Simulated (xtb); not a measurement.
## C3H9AlCl (charge −1): energy and gradient calculation

The run: energy and gradient calculation of C3H9AlCl, charge −1. Method and program: GFN2-xTB (xtb 6.7.1).

The geometry comes from this level: GFN2-xTB.

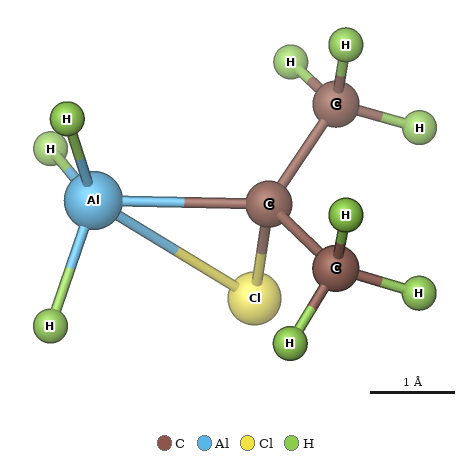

**Figure 1.** The structure as given in the input (ball-and-stick view, seen at a tilt). Sticks mark near contacts. Bond lengths as drawn: Al–C 2.09 Å, Al–Cl 2.69 Å, Al–H 1.60 to 1.61 Å, C–C 1.52 Å, C–Cl 1.83 Å and C–H 1.09 to 1.10 Å.

Key numbers:

| quantity | value |
| --- | --- |
| outcome | converged |
| electrons treated | 32 |
| total energy | −16.879603 hartree |
| dispersion energy | −0.013131 hartree |
| basis functions | 41 |
| largest force | 0.021 eV/Å |
| HOMO | −5.29 eV |
| LUMO | 0.13 eV |
| hardware | 1 thread of Intel Xeon (Sapphire Rapids), 192 GiB of memory available, shared host |
| peak memory | 0.069 GiB |

The input (mol.xyz):
```
14
C3H9AlCl
C     -1.36304     0.70754     0.40940
C     -0.00066     0.21290    -0.04636
C      1.08935     0.80086     0.83442
Al     0.22772    -1.66004    -0.94911
Cl     0.26081     0.92061    -1.70918
H     -1.42271     1.80127     0.46300
H     -1.56649     0.29702     1.39986
H     -2.13659     0.34928    -0.26993
H      2.06991     0.50622     0.46137
H      1.04830     1.89522     0.88793
H      0.97570     0.39728     1.84184
H      0.05755    -2.67958     0.28416
H      1.70357    -1.72271    -1.57512
H     -0.94344    -1.82589    -2.03228
```

Run as:
```bash
xtb mol.xyz --json -c -1 --grad | tee xtb.out
```

Log:
```
* xtb version 6.7.1
   ID    Z sym.   atoms
    1    6 C      1-3
    2   13 Al     4
    3   17 Cl     5
    4    1 H      6-14

           -------------------------------------------------
          |                Calculation Setup                |
           -------------------------------------------------

          program call               : xtb mol.xyz --json -c -1 --grad
          coordinate file            : mol.xyz
          omp threads                :                     1

           -------------------------------------------------
          |                 G F N 2 - x T B                 |
           -------------------------------------------------

      * Hamiltonian:
        H0-scaling (s, p, d)           1.850000    2.230000    2.230000
        zeta-weighting                 0.500000
      * Dispersion:
        s8                             2.700000
        a1                             0.520000
        a2                             5.000000
        s9                             5.000000
      * Repulsion:
        kExp                           1.500000    1.000000
        rExp                           1.000000
      * Coulomb:
        alpha                          2.000000
        third order                    shell-resolved
        anisotropic                    true
        a3                             3.000000
        a5                             4.000000
        cn-shift                       1.200000
        cn-exp                         4.000000
        max-rad                        5.000000

          ...................................................
          :                      SETUP                      :
          :.................................................:
          :  # basis functions                  41          :
          :  # atomic orbitals                  39          :
          :  # shells                           21          :
          :  # electrons                        32          :
          :  max. iterations                   250          :
          :  Hamiltonian                  GFN2-xTB          :
          :  restarted?                      false          :
          :  GBSA solvation                  false          :
          :  PC potential                    false          :
          :  electronic temp.          300.0000000     K    :
          :  accuracy                    1.0000000          :
          :  -> integral cutoff          0.2500000E+02      :
          :  -> integral neglect         0.1000000E-07      :
          :  -> SCF convergence          0.1000000E-05 Eh   :
          :  -> wf. convergence          0.1000000E-03 e    :
          :  Broyden damping             0.4000000          :
          :  net charge                         -1          :
          :  unpaired electrons                  0          :
          ...................................................

 iter      E             dE          RMSdq      gap      omega  full diag
   1    -16.8441853 -0.168442E+02  0.732E+00    3.83       0.0  T
   2    -16.9847899 -0.140605E+00  0.849E+00    5.27       1.0  T
   3    -17.0085568 -0.237669E-01  0.662E+00    5.34       1.0  T
   4    -17.0224138 -0.138570E-01  0.232E+00    5.49       1.0  T
   5    -17.0273309 -0.491708E-02  0.110E+00    5.42       1.0  T
   6    -17.0278918 -0.560869E-03  0.291E-01    5.44       1.0  T
   7    -17.0280979 -0.206128E-03  0.177E-01    5.45       1.0  T
   8    -17.0281700 -0.720858E-04  0.125E-01    5.44       1.0  T
   9    -17.0282466 -0.766256E-04  0.680E-02    5.42       1.0  T
  10    -17.0282619 -0.152984E-04  0.213E-02    5.41       1.3  T
  11    -17.0282636 -0.171007E-05  0.865E-03    5.41       3.1  T
  12    -17.0282640 -0.401617E-06  0.409E-03    5.41       6.5  T
  13    -17.0282641 -0.111994E-06  0.148E-03    5.41      18.1  T
  14    -17.0282641 -0.260313E-08  0.132E-03    5.41      20.3  T
  15    -17.0282642 -0.698530E-08  0.259E-04    5.41     103.4  T
  16    -17.0282642 -0.322871E-10  0.749E-05    5.41     357.1  T

   *** convergence criteria satisfied after 16 iterations ***

         #    Occupation            Energy/Eh            Energy/eV
      -------------------------------------------------------------
         1        2.0000           -0.8899236             -24.2161
       ...           ...                  ...                  ...
        10        2.0000           -0.2969790              -8.0812
        11        2.0000           -0.2901415              -7.8952
        12        2.0000           -0.2566088              -6.9827
        13        2.0000           -0.2505064              -6.8166
        14        2.0000           -0.2145125              -5.8372
        15        2.0000           -0.2124812              -5.7819
        16        2.0000           -0.1942486              -5.2858 (HOMO)
        17                          0.0046184               0.1257 (LUMO)
        18                          0.0427440               1.1631
        19                          0.0432423               1.1767
        20                          0.0638624               1.7378
        21                          0.1163270               3.1654
       ...                                ...                  ...
        39                          1.1844410              32.2303
      -------------------------------------------------------------
                  HL-Gap            0.1988670 Eh            5.4114 eV
             Fermi-level           -0.0948151 Eh           -2.5801 eV

 SCC (total)                   0 d,  0 h,  0 min,  0.009 sec
 SCC setup                      ...        0 min,  0.000 sec (  0.931%)
 Dispersion                     ...        0 min,  0.000 sec (  0.634%)
 classical contributions        ...        0 min,  0.000 sec (  0.216%)
 integral evaluation            ...        0 min,  0.001 sec ( 13.286%)
 iterations                     ...        0 min,  0.005 sec ( 56.778%)
 molecular gradient             ...        0 min,  0.002 sec ( 26.903%)
 printout                       ...        0 min,  0.000 sec (  1.141%)

         :::::::::::::::::::::::::::::::::::::::::::::::::::::
         ::                     SUMMARY                     ::
         :::::::::::::::::::::::::::::::::::::::::::::::::::::
         :: total energy             -16.879602940379 Eh    ::
         :: gradient norm              0.000804551506 Eh/a0 ::
         :: HOMO-LUMO gap              5.411445236584 eV    ::
         ::.................................................::
         :: SCC energy               -17.028240487774 Eh    ::
         :: -> isotropic ES            0.131479056339 Eh    ::
         :: -> anisotropic ES          0.010089019799 Eh    ::
         :: -> anisotropic XC         -0.003531969842 Eh    ::
         :: -> dispersion             -0.013130830257 Eh    ::
         :: repulsion energy           0.148637547395 Eh    ::
         :: add. restraining           0.000000000000 Eh    ::
         :: total charge              -1.000000000000 e     ::
         :::::::::::::::::::::::::::::::::::::::::::::::::::::

           -------------------------------------------------
          |                Property Printout                |
           -------------------------------------------------

    * Orbital Energies and Occupations

         #    Occupation            Energy/Eh            Energy/eV
      -------------------------------------------------------------
         1        2.0000           -0.8899236             -24.2161
       ...           ...                  ...                  ...
         4        2.0000           -0.3971497             -10.8070
         5        2.0000           -0.3606215              -9.8130
         6        2.0000           -0.3548849              -9.6569
         7        2.0000           -0.3410864              -9.2814
         8        2.0000           -0.3307107              -8.9991
         9        2.0000           -0.3139460              -8.5429
        10        2.0000           -0.2969790              -8.0812
        11        2.0000           -0.2901415              -7.8952
        12        2.0000           -0.2566088              -6.9827
        13        2.0000           -0.2505064              -6.8166
        14        2.0000           -0.2145125              -5.8372
        15        2.0000           -0.2124812              -5.7819
        16        2.0000           -0.1942486              -5.2858 (HOMO)
        17                          0.0046184               0.1257 (LUMO)
        18                          0.0427440               1.1631
        19                          0.0432423               1.1767
        20                          0.0638624               1.7378
        21                          0.1163270               3.1654
        22                          0.1643914               4.4733
        23                          0.1884013               5.1267
        24                          0.1927078               5.2438
        25                          0.2003184               5.4509
        26                          0.2219171               6.0387
        27                          0.2502019               6.8083
       ...                                ...                  ...
        39                          1.1844410              32.2303
      -------------------------------------------------------------
                  HL-Gap            0.1988670 Eh            5.4114 eV
             Fermi-level           -0.0948151 Eh           -2.5801 eV

     #   Z          covCN         q      C6AA      α(0)
     1   6 C        3.801    -0.074    21.917     6.665
     2   6 C        3.650    -0.039    21.604     6.677
     3   6 C        3.801    -0.074    21.918     6.666
     4  13 Al       3.948     0.307    94.750    19.835
     5  17 Cl       1.510    -0.267   107.676    15.876
     6   1 H        0.924    -0.001     3.084     2.746
     7   1 H        0.924     0.006     2.961     2.691
     8   1 H        0.925     0.019     2.742     2.589
     9   1 H        0.925     0.020     2.740     2.589
    10   1 H        0.924    -0.001     3.082     2.745
    11   1 H        0.924     0.006     2.961     2.691
    12   1 H        0.863    -0.319    26.413     8.050
    13   1 H        0.865    -0.291    21.121     7.198
    14   1 H        0.865    -0.290    21.046     7.185

 Mol. C6AA /au·bohr⁶  :       3392.870277
 Mol. C8AA /au·bohr⁸  :     102015.842095
 Mol. α(0) /au        :         94.203114

Wiberg/Mayer (AO) data.
largest (>0.10) Wiberg bond orders for each atom

 ---------------------------------------------------------------------------
     #   Z sym  total        # sym  WBO       # sym  WBO       # sym  WBO
 ---------------------------------------------------------------------------
     1   6 C    3.996 --     2 C    1.019     8 H    0.983     7 H    0.981
                             6 H    0.981
     2   6 C    3.615 --     1 C    1.019     3 C    1.019     5 Cl   0.838
                             4 Al   0.669
     3   6 C    3.996 --     2 C    1.019     9 H    0.983    11 H    0.981
                            10 H    0.981
     4  13 Al   3.420 --    14 H    0.842    13 H    0.842    12 H    0.822
                             2 C    0.669     5 Cl   0.199
     5  17 Cl   1.096 --     2 C    0.838     4 Al   0.199
     6   1 H    1.000 --     1 C    0.981
     7   1 H    1.000 --     1 C    0.981
     8   1 H    1.000 --     1 C    0.983
     9   1 H    1.000 --     3 C    0.983
    10   1 H    1.000 --     3 C    0.981
    11   1 H    1.000 --     3 C    0.981
    12   1 H    0.898 --     4 Al   0.822
    13   1 H    0.916 --     4 Al   0.842
    14   1 H    0.916 --     4 Al   0.842
 ---------------------------------------------------------------------------

Topologies differ in total number of bonds
Writing topology from bond orders to xtbtopo.mol

molecular dipole:
                 x           y           z       tot (Debye)
 q only:       -0.422       1.941       1.987
   full:       -0.466       1.862       2.258       7.532
molecular quadrupole (traceless):
                xx          xy          yy          xz          yz          zz
 q only:        6.755       1.262      -6.362       1.457      -4.201      -0.394
  q+dip:        8.607       0.930      -7.575       1.800      -1.588      -1.033
   full:        7.404       0.663      -5.794       1.644      -0.685      -1.610

           -------------------------------------------------
          | TOTAL ENERGY              -16.879602940379 Eh   |
          | GRADIENT NORM               0.000804551506 Eh/α |
          | HOMO-LUMO GAP               5.411445236584 eV   |
           -------------------------------------------------

------------------------------------------------------------------------
------------------------------------------------------------------------
 total:
 *  cpu-time:     0 d,  0 h,  0 min,  0.017 sec
 * ratio c/w:     0.999 speedup
 SCF:
 *  cpu-time:     0 d,  0 h,  0 min,  0.009 sec
 * ratio c/w:     0.999 speedup
```

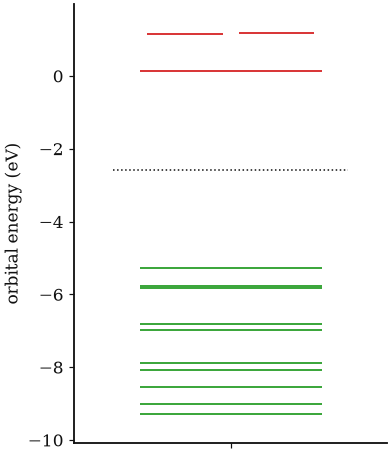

**Figure 2.** Orbital energies near the frontier; the dotted line parts filled from empty levels, and levels within 0.02 eV of each other stand side by side. Highest filled −5.29 eV, lowest empty 0.13 eV, 5.42 eV apart.

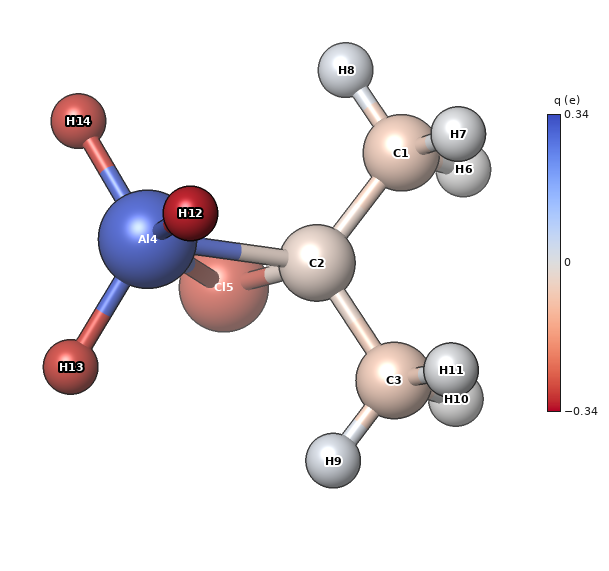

**Figure 3.** Mulliken charges, as the colour of each atom (ball-and-stick view, seen at a tilt; atoms are numbered from 1 in the order of the input). By element: C −0.07 to −0.04, Al +0.31, Cl −0.27 and H −0.32 to +0.02 e.
